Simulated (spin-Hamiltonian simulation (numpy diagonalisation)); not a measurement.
# χT and magnetisation of Fe³⁺

Computed from a spin Hamiltonian for Fe³⁺ in a powder, as isolated centres without exchange between them. Spin S = 5/2; g = 2.0098; D = 16100 MHz; E = 5370 MHz. χ is taken as moment over field at 0.5 T.

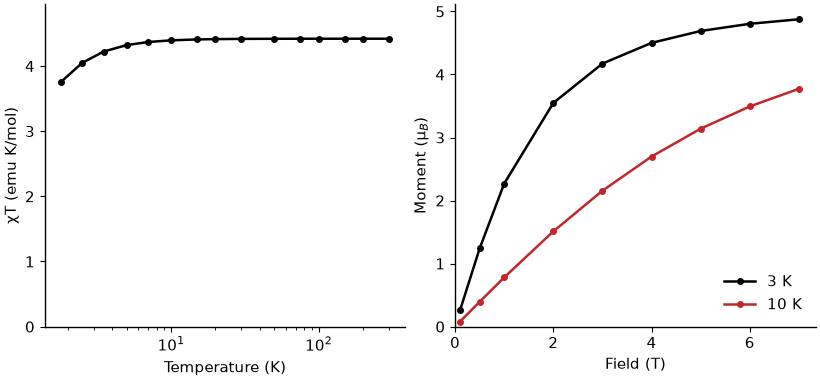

At 300 K χT is 4.420 emu K/mol, an effective moment of 5.95 μ_B. Free spins with S = 5/2 and these g values give the same: N_A μ_B² g² S(S + 1)/3k_B = 4.420. On cooling to 1.8 K it falls by 15 %. Saturation in the field of 0.5 T would account for 7.7 %; the rest comes from the zero-field splitting, which leaves mainly its lowest levels filled. At 3 K and 7 T the moment is 4.88 μ_B, close to the saturation value g S = 5.02 μ_B.
